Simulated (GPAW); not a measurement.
## 1T-HfS2 monolayer in an electric field

How does 1T-HfS2 monolayer screen a perpendicular field?

Main program and level: GPAW 26.7.0; GPAW, PAW setups; layer in a repeated cell with vacuum, relaxation of atoms and in-plane cell, in the first sound run; inputs show where later runs differ.

## (1) The starting structure

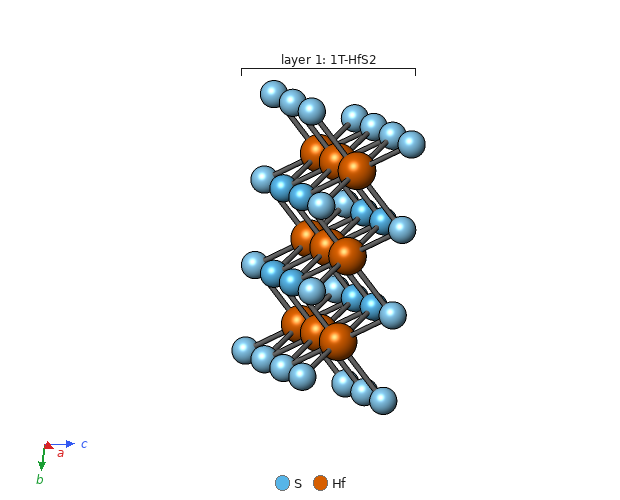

Start, viewed from the side, with the c axis across the page; sulfur blue, hafnium orange. 2×2×1 cells are drawn. Some periodic images of atoms are drawn too.

The cell holds 3 atoms: 2 S and 1 Hf. Cell: a = 3.640 Å, b = 3.640 Å, c = 21.212 Å, α = 90.0°, β = 90.0°, γ = 120.0°. Vacuum lies along c.

## (2) Relaxation

The atoms are relaxed first, since the surface dipole, and with it the work function, follows the positions of the outer layers.

The input, run.py:

```python
import json
import numpy as np
from ase import Atoms
from ase.filters import FrechetCellFilter
from ase.optimize import BFGS
from gpaw import GPAW, PW

slab = Atoms(
    ['S', 'Hf', 'S'],
    positions=[
        [1.82000, 1.05078, 9.00000],
        [0.00000, 0.00000, 10.60608],
        [-0.00000, 2.10155, 12.21216]],
    cell=[[3.64, 0.0, 0.0], [-1.82, 3.15233, 0.0], [0.0, 0.0, 21.2122]],
    pbc=[True, True, True])

slab.calc = GPAW(mode=PW(600), xc='PBE', kpts={'size': (9, 9, 1), 'gamma': True},
                 occupations={'name': 'fermi-dirac', 'width': 0.05}, nbands='160%',
                 convergence={'density': 1e-05}, maxiter=200,
                 symmetry={'tolerance': 1e-3}, txt='slab.txt')
result = {}
# The in-plane cell is free; stress needs a cell that repeats along all three vectors
path = []
opt = BFGS(FrechetCellFilter(slab, mask=[1, 1, 0, 0, 0, 1]), maxstep=0.2)
opt.attach(lambda: path.append((slab.get_potential_energy(), slab.positions.tolist(), slab.get_forces().tolist())))
result['relaxed'] = bool(opt.run(fmax=0.02, steps=45))
result['path'] = path
result['cell'] = slab.cell.tolist()
print('in-plane lattice', slab.cell.cellpar().round(4)[[0, 1, 5]])
energy = slab.get_potential_energy()
fermi = slab.calc.get_fermi_level()
v = slab.calc.get_electrostatic_potential().mean((0, 1)) - fermi
n = slab.calc.get_pseudo_density().mean((0, 1))
L = slab.cell[2, 2]
z = np.arange(len(v)) * L / len(v)
low, high = slab.positions[:, 2].min(), slab.positions[:, 2].max()
below, above = np.interp([low - 6.8, high + 6.8], z, v)
slopes = [np.interp(x, z, np.gradient(v, z)) for x in (low - 6.8, high + 6.8)]
eps = np.array([[slab.calc.get_eigenvalues(k, s) for k in range(len(slab.calc.get_ibz_k_points()))]
                for s in range(slab.calc.get_number_of_spins())]) - fermi
top, bottom = eps[eps < 0].max(), eps[eps > 0].min()
dipole = slab.get_dipole_moment()[2]
print(f'energy {energy:.4f} eV, Fermi level {fermi:.4f} eV, dipole {dipole:.5f} e A')
print(f'potential 6.8 A off the faces, from the Fermi level: lower {below:.4f} eV, upper {above:.4f} eV')
print(f'slope of the potential there: lower {slopes[0]:.5f}, upper {slopes[1]:.5f} eV/A')
print(f'nearest levels on the mesh: {top:.4f} and {bottom:.4f} eV')
print('magnetic moment', round(slab.get_magnetic_moment(), 3))
result.update(energy=energy, fermi=fermi, dipole=dipole, below=below, above=above, slopes=slopes, edges=[top, bottom],
              z=z.tolist(), v=v.tolist(), n=n.tolist(), positions=slab.positions.tolist(),
              forces=slab.get_forces(apply_constraint=False).tolist(), moments=slab.get_magnetic_moments().tolist())
json.dump(result, open('result.json', 'w'))
```

Launch:

```bash
$ OMP_NUM_THREADS=1 OPENBLAS_NUM_THREADS=1 python run.py
```

Output:

```text
Step          Energy          fmax
BFGS:    0      -20.179489        1.672309
BFGS:    1      -20.264987        1.386770
BFGS:    2      -20.413675        0.509166
BFGS:    3      -20.421302        0.311981
BFGS:    4      -20.426653        0.217710
BFGS:    5      -20.439861        0.164474
BFGS:    6      -20.442520        0.068965
BFGS:    7      -20.442938        0.009000
in-plane lattice [  3.653   3.653 120.   ]
energy -20.4429 eV, Fermi level -2.6121 eV, dipole -0.00049 e A
potential 6.8 A off the faces, from the Fermi level: lower 5.7827 eV, upper 5.7841 eV
slope of the potential there: lower -0.00028, upper -0.00031 eV/A
nearest levels on the mesh: -0.6396 and 0.6966 eV
magnetic moment 0.0
```

Wall time 4 min (1 thread of Arm Neoverse V2, shared host); peak memory 0.39 GiB.

Numbers from this step:

```
dipole along the normal                    : -4.86e-4 e·Å
levels nearest the Fermi level on the mesh : -0.6396, 0.6966 eV from the Fermi level
```

The electrostatic potential energy of an electron (without an applied field's), less the Fermi level, planar mean by z:

```tsv
z (Å)	electrostatic potential energy of an electron (without an applied field's), less the Fermi level, planar mean (eV)
0	5.78
2	5.78
4	5.78
6	5.78
8	4.75
10	-7.91
12	-13.5
14	5.70
16	5.78
18	5.78
20	5.78
```

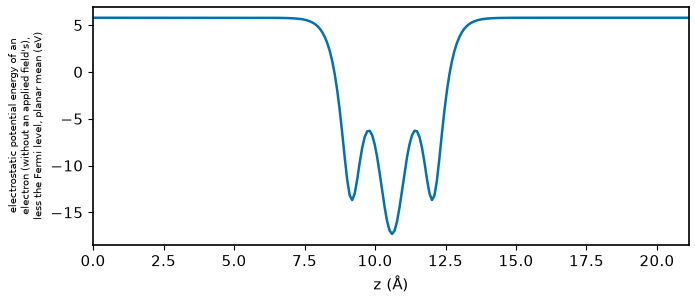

Electrostatic potential energy of an electron (without an applied field's), less the Fermi level, planar mean against z.

Pseudo valence density, planar mean against z:

```tsv
z (Å)	pseudo valence density, planar mean (e/Å³)
4	0
6	1.0e-4
8	0.0586
10	0.462
12	0.337
14	0.00472
16	9.0e-6
```

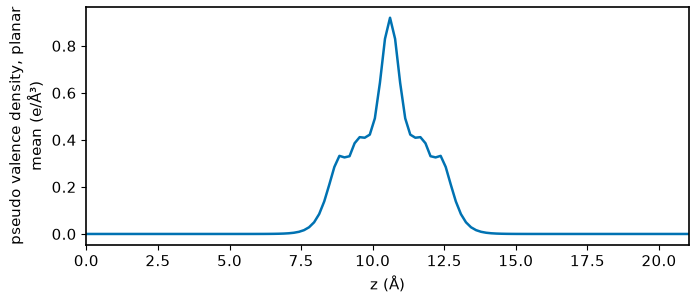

Pseudo valence density, planar mean against z.

The relaxation lowered the energy of the cell by 0.263 eV (energies extrapolated to zero smearing; the optimiser's log prints free energies). The largest force left on a free atom is 0.0075 eV/Å.

## (3) Plane waves, PBE

The work function is the vacuum plateau of the electrostatic potential less the Fermi level; a dipole layer lets the two faces have plateaus of their own.

This step: GPAW, PAW setups; slab in vacuum (GPAW 26.7.0).

The cell differs from the one that the last finished run ended in (c 21.212 → 20.896 Å).

run.py: that of step 2 with these lines changed.

```diff
@@ -3,4 +3,2 @@
 from ase import Atoms
-from ase.filters import FrechetCellFilter
-from ase.optimize import BFGS
 from gpaw import GPAW, PW
@@ -10,21 +8,14 @@
     positions=[
-        [1.82000, 1.05078, 9.00000],
-        [0.00000, 0.00000, 10.60608],
-        [-0.00000, 2.10155, 12.21216]],
-    cell=[[3.64, 0.0, 0.0], [-1.82, 3.15233, 0.0], [0.0, 0.0, 21.2122]],
-    pbc=[True, True, True])
+        [1.82652, 1.05454, 9.00000],
+        [-0.00000, 0.00000, 10.44824],
+        [0.00000, 2.10908, 11.89649]],
+    cell=[[3.65304, 0.0, 0.0], [-1.82652, 3.16362, 0.0], [0.0, 0.0, 20.8965]],
+    pbc=[True, True, False])
 
-slab.calc = GPAW(mode=PW(600), xc='PBE', kpts={'size': (9, 9, 1), 'gamma': True},
+slab.calc = GPAW(mode=PW(400), xc='PBE', kpts={'size': (9, 9, 1), 'gamma': True},
                  occupations={'name': 'fermi-dirac', 'width': 0.05}, nbands='160%',
                  convergence={'density': 1e-05}, maxiter=200,
+                 poissonsolver={'dipolelayer': 'xy'},
                  symmetry={'tolerance': 1e-3}, txt='slab.txt')
 result = {}
-# The in-plane cell is free; stress needs a cell that repeats along all three vectors
-path = []
-opt = BFGS(FrechetCellFilter(slab, mask=[1, 1, 0, 0, 0, 1]), maxstep=0.2)
-opt.attach(lambda: path.append((slab.get_potential_energy(), slab.positions.tolist(), slab.get_forces().tolist())))
-result['relaxed'] = bool(opt.run(fmax=0.02, steps=45))
-result['path'] = path
-result['cell'] = slab.cell.tolist()
-print('in-plane lattice', slab.cell.cellpar().round(4)[[0, 1, 5]])
 energy = slab.get_potential_energy()
```

Output:

```text
energy -20.4190 eV, Fermi level -2.5651 eV, dipole -0.00022 e A
potential 6.8 A off the faces, from the Fermi level: lower 5.7836 eV, upper 5.7857 eV
slope of the potential there: lower 0.00002, upper -0.00002 eV/A
nearest levels on the mesh: -0.6401 and 0.6970 eV
magnetic moment 0.0
```

Elapsed: 23 s, on 1 thread; peak memory 0.2 GiB.

This step gave:

```
dipole along the normal                    : -2.19e-4 e·Å
levels nearest the Fermi level on the mesh : -0.6401, 0.6970 eV from the Fermi level
upper work function                        : 5.786 eV
lower work function                        : 5.784 eV
upper ionisation energy                    : 6.426 eV
```

The electrostatic potential energy of an electron (without an applied field's), less the Fermi level, planar mean by z:

```tsv
z (Å)	electrostatic potential energy of an electron (without an applied field's), less the Fermi level, planar mean (eV)
0	5.78
2	5.78
4	5.78
6	5.78
8	4.09
10	-10.7
12	-12.2
14	5.73
16	5.79
18	5.79
20	5.79
```

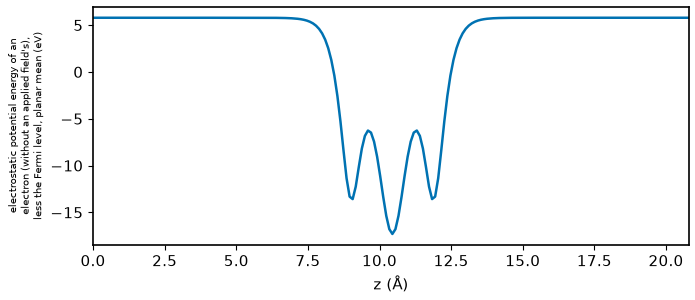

Electrostatic potential energy of an electron (without an applied field's), less the Fermi level, planar mean, plotted against z.

Pseudo valence density, planar mean against z:

```tsv
z (Å)	pseudo valence density, planar mean (e/Å³)
4	0
6	1.7e-4
8	0.0950
10	0.557
12	0.324
14	0.00294
16	5.3e-6
```

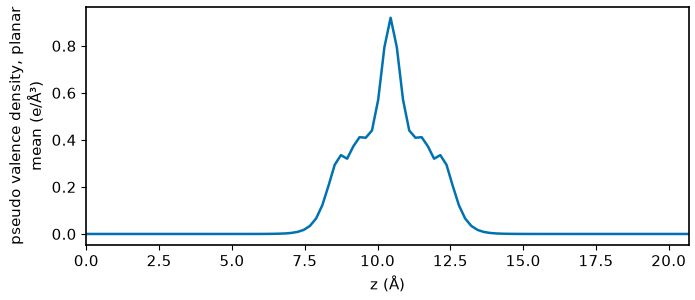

Pseudo valence density, planar mean against z.

The layer is gapped, so the Fermi level lies somewhere inside the gap, set by smearing and numerics, and these work functions are no property of the material; the band edges below the vacuum level are. The potential is flat to 1.9e-5 eV/Å where it is read, so the vacuum is wide enough.

## (4) In a field

A uniform field along the normal polarises the slab; the atoms stay fixed, so this is the electronic response alone.

run.py: that of step 3 with these lines changed.

```diff
@@ -4,2 +4,3 @@
 from gpaw import GPAW, PW
+from gpaw.external import ConstantElectricField
 
@@ -18,2 +19,3 @@
                  poissonsolver={'dipolelayer': 'xy'},
+                 external=ConstantElectricField(-0.2, [0, 0, 1]),
                  symmetry={'tolerance': 1e-3}, txt='slab.txt')
```

Output:

```text
energy -20.4250 eV, Fermi level -2.5665 eV, dipole -0.05982 e A
potential 6.8 A off the faces, from the Fermi level: lower 5.3183 eV, upper 6.2549 eV
slope of the potential there: lower 0.00002, upper -0.00002 eV/A
nearest levels on the mesh: -0.6401 and 0.6970 eV
magnetic moment 0.0
```

Wall time 84 s (1 thread); peak memory 0.28 GiB.

Numbers from this step:

* dipole along the normal: -0.05982 e·Å
* potential below the slab, the applied field's own ramp left out: 5.318 eV from the Fermi level
* potential above the slab, the applied field's own ramp left out: 6.255 eV from the Fermi level

Table of electrostatic potential energy of an electron (without an applied field's), less the Fermi level, planar mean by z:

```tsv
z (Å)	electrostatic potential energy of an electron (without an applied field's), less the Fermi level, planar mean (eV)
0	5.79
2	5.32
4	5.32
6	5.32
8	3.68
10	-10.8
12	-11.9
14	6.20
16	6.25
18	6.25
20	6.25
```

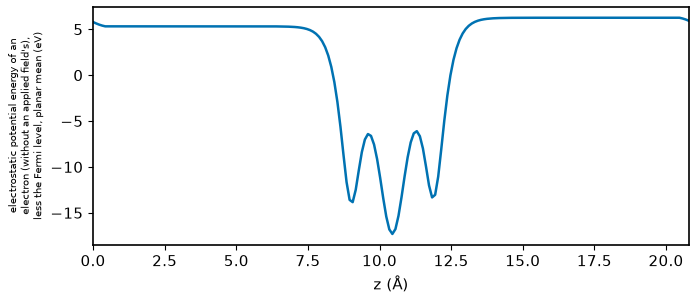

Electrostatic potential energy of an electron (without an applied field's), less the Fermi level, planar mean against z.

Force by atom:

```tsv
atom	x (eV/Å)	y (eV/Å)	z (eV/Å)	size
S1	0.0000	0.0000	0.0473	0.0473
Hf2	0.0000	0.0000	-0.0838	0.0838
S3	0.0000	0.0000	0.0365	0.0365
```

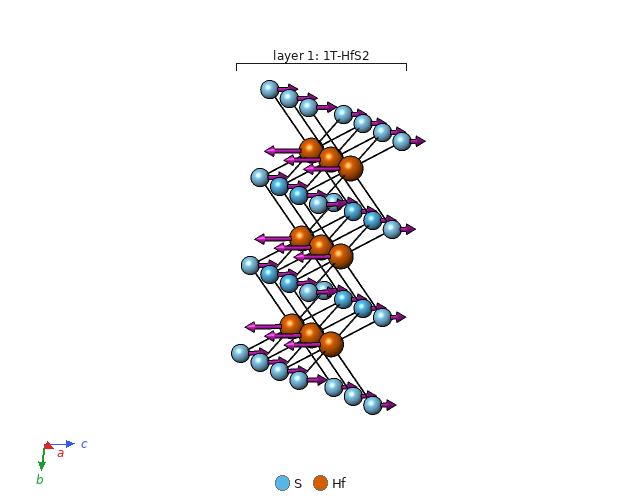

Force as arrows, the longest 0.0838 eV/Å. 2×2×1 cells are drawn. Some periodic images of atoms are drawn too.

The dipole is now -0.0598 e Å, against -2.2e-4 in the run without a field.

## (5) Field on

run.py: that of step 4 with these lines changed.

```diff
@@ -19,3 +19,3 @@
                  poissonsolver={'dipolelayer': 'xy'},
-                 external=ConstantElectricField(-0.2, [0, 0, 1]),
+                 external=ConstantElectricField(-0.1, [0, 0, 1]),
                  symmetry={'tolerance': 1e-3}, txt='slab.txt')
```

Output:

```text
energy -20.4205 eV, Fermi level -2.5654 eV, dipole -0.02991 e A
potential 6.8 A off the faces, from the Fermi level: lower 5.5510 eV, upper 6.0192 eV
slope of the potential there: lower 0.00002, upper -0.00002 eV/A
nearest levels on the mesh: -0.6401 and 0.6970 eV
magnetic moment 0.0
```

It took 83 s on 1 thread; peak memory 0.28 GiB.

This step gave:

| Property | Result |
| --- | --- |
| dipole along the normal | -0.02991 e·Å |
| potential below the slab, the applied field's own ramp left out | 5.551 eV from the Fermi level |
| potential above the slab, the applied field's own ramp left out | 6.019 eV from the Fermi level |

Electrostatic potential energy of an electron (without an applied field's), less the Fermi level, planar mean against z:

```tsv
z (Å)	electrostatic potential energy of an electron (without an applied field's), less the Fermi level, planar mean (eV)
0	5.79
1	5.55
2	5.55
3	5.55
4	5.55
5	5.55
6	5.55
7	5.48
8	3.88
9	-13.6
10	-10.7
11	-8.72
12	-12.1
13	4.78
14	5.97
15	6.02
16	6.02
17	6.02
18	6.02
19	6.02
20	6.02
```

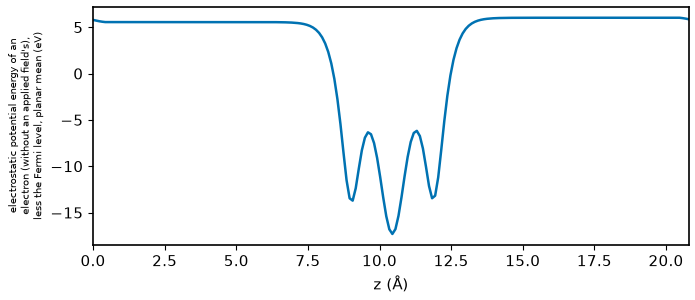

Electrostatic potential energy of an electron (without an applied field's), less the Fermi level, planar mean against z.

The dipole is now -0.0299 e Å, against -2.2e-4 in the run without a field.

## (6) Field on

run.py: that of step 5 with these lines changed.

```diff
@@ -19,3 +19,3 @@
                  poissonsolver={'dipolelayer': 'xy'},
-                 external=ConstantElectricField(-0.1, [0, 0, 1]),
+                 external=ConstantElectricField(-0.05, [0, 0, 1]),
                  symmetry={'tolerance': 1e-3}, txt='slab.txt')
```

Output:

```text
energy -20.4194 eV, Fermi level -2.5652 eV, dipole -0.01495 e A
potential 6.8 A off the faces, from the Fermi level: lower 5.6677 eV, upper 5.9018 eV
slope of the potential there: lower 0.00002, upper -0.00002 eV/A
nearest levels on the mesh: -0.6401 and 0.6970 eV
magnetic moment 0.0
```

Wall time 78 s (1 thread); peak memory 0.28 GiB.

## (7) Field on

run.py: that of step 6 with these lines changed.

```diff
@@ -19,3 +19,3 @@
                  poissonsolver={'dipolelayer': 'xy'},
-                 external=ConstantElectricField(-0.05, [0, 0, 1]),
+                 external=ConstantElectricField(0.05, [0, 0, 1]),
                  symmetry={'tolerance': 1e-3}, txt='slab.txt')
```

Output:

```text
energy -20.4194 eV, Fermi level -2.5652 eV, dipole 0.01495 e A
potential 6.8 A off the faces, from the Fermi level: lower 5.9018 eV, upper 5.6677 eV
slope of the potential there: lower 0.00002, upper -0.00002 eV/A
nearest levels on the mesh: -0.6401 and 0.6970 eV
magnetic moment 0.0
```

It took 78 s on 1 thread; peak memory 0.28 GiB.

The electrostatic potential energy of an electron (without an applied field's), less the Fermi level, planar mean by z:

```tsv
z (Å)	electrostatic potential energy of an electron (without an applied field's), less the Fermi level, planar mean (eV)
0	5.78
1	5.90
2	5.90
3	5.90
4	5.90
5	5.90
6	5.90
7	5.83
8	4.20
9	-13.4
10	-10.7
11	-8.79
12	-12.3
13	4.46
14	5.62
15	5.67
16	5.67
17	5.67
18	5.67
19	5.67
20	5.67
```

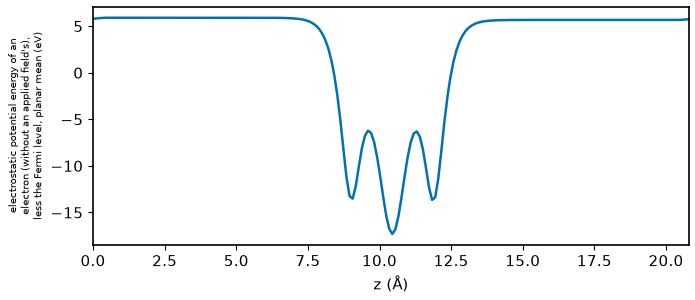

Electrostatic potential energy of an electron (without an applied field's), less the Fermi level, planar mean, plotted against z.

## (8) Field on

run.py: that of step 7 with these lines changed.

```diff
@@ -19,3 +19,3 @@
                  poissonsolver={'dipolelayer': 'xy'},
-                 external=ConstantElectricField(0.05, [0, 0, 1]),
+                 external=ConstantElectricField(0.1, [0, 0, 1]),
                  symmetry={'tolerance': 1e-3}, txt='slab.txt')
```

Output:

```text
energy -20.4205 eV, Fermi level -2.5654 eV, dipole 0.02990 e A
potential 6.8 A off the faces, from the Fermi level: lower 6.0192 eV, upper 5.5510 eV
slope of the potential there: lower 0.00002, upper -0.00002 eV/A
nearest levels on the mesh: -0.6401 and 0.6970 eV
magnetic moment 0.0
```

It took 82 s on 1 thread; peak memory 0.28 GiB.

The dipole is now 0.0299 e Å, against -2.2e-4 in the run without a field.

## (9) In a field

run.py: that of step 8 with these lines changed.

```diff
@@ -19,3 +19,3 @@
                  poissonsolver={'dipolelayer': 'xy'},
-                 external=ConstantElectricField(0.1, [0, 0, 1]),
+                 external=ConstantElectricField(0.2, [0, 0, 1]),
                  symmetry={'tolerance': 1e-3}, txt='slab.txt')
```

Output:

```text
energy -20.4250 eV, Fermi level -2.5665 eV, dipole 0.05981 e A
potential 6.8 A off the faces, from the Fermi level: lower 6.2548 eV, upper 5.3183 eV
slope of the potential there: lower 0.00002, upper -0.00002 eV/A
nearest levels on the mesh: -0.6401 and 0.6970 eV
magnetic moment 0.0
```

Run time: 83 s. Hardware: 1 thread; peak memory 0.28 GiB.

The dipole is now 0.0598 e Å, against -2.2e-4 in the run without a field.

## (10) Field on

run.py: that of step 9 with these lines changed.

```diff
@@ -19,3 +19,3 @@
                  poissonsolver={'dipolelayer': 'xy'},
-                 external=ConstantElectricField(0.2, [0, 0, 1]),
+                 external=ConstantElectricField(0.3, [0, 0, 1]),
                  symmetry={'tolerance': 1e-3}, txt='slab.txt')
```

Output:

```text
energy -20.4325 eV, Fermi level -2.5682 eV, dipole 0.08974 e A
potential 6.8 A off the faces, from the Fermi level: lower 6.4916 eV, upper 5.0865 eV
slope of the potential there: lower 0.00002, upper -0.00002 eV/A
nearest levels on the mesh: -0.6402 and 0.6971 eV
magnetic moment 0.0
```

Run time: 85 s. Hardware: 1 thread; peak memory 0.28 GiB.

The dipole is now 0.0897 e Å, against -2.2e-4 in the run without a field.

## (11) The series

The members are put on one axis.

This step: induced dipole against applied field (GPAW 26.7.0).

Dipole along the normal against field:

```tsv
field (V/Å)	dipole along the normal (e·Å)
-0.200	-0.0598
-0.100	-0.0299
-0.050	-0.0150
0.000	-2.2e-4
0.050	0.0149
0.100	0.0299
0.200	0.0598
0.300	0.0897
```

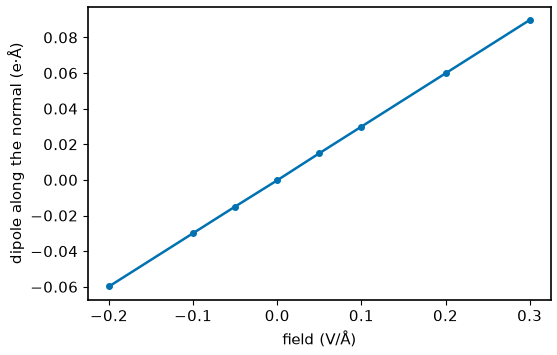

Dipole along the normal, plotted against field.

## (12) What came out

```yaml
work_function_both_faces_fermi_level_placed_in_the_gap_by_the_smearing: 5.79 eV
ionisation_energy_from_the_upper_face_highest_filled_level_on_the_mesh: 6.43 eV
electron_affinity_from_the_upper_face_lowest_empty_kohn_sham_level_on_the_mesh: 5.09 eV
dipole_along_the_normal: -2.2e-4 e Å
induced_dipole_per_field: 0.299 e Å per V/Å
out_of_plane_polarisability_per_area_alpha_eps_0_a: 4.68 Å
```

What this shows: The field induces 0.299 e Å per V/Å, a polarisable thickness α/(ε0 A) of 4.68 Å beside 2.90 Å between the outermost nuclei. A perfect conductor would give the distance between its two image planes; a dielectric of thickness t gives t(1 - 1/ε). The levels nearest the Fermi level on the mesh lie 1.34 eV apart, so the slab is gapped there: the smearing puts the Fermi level inside the gap, and from either face the ionisation energy is the work function plus 0.64 eV. Both are Kohn-Sham levels on the mesh, and semilocal gaps are too small, so the affinity tends to come out too large and the ionisation energy too small. The induced dipole is linear in the field over this range. With elements this heavy, spin-orbit coupling can move band edges by tenths of an eV. The small printed dipole stands for a step of 3.4 meV from the lower to the upper face, and the probes find 2.1 meV; values this small are near the numerical noise of both. The layer's cell and atoms come from the relaxation; spin-orbit coupling and temperature are left out.

[Logs are printed without paths, hosts, clocks, repeated set-up lines and the standing remarks that a program may print on its own settings, such as how far it seeks lower states.]

[Hosts, paths, dates, database ids (printed as entryN), source tags and the programs' standing remarks are cut or masked in the printed files.]
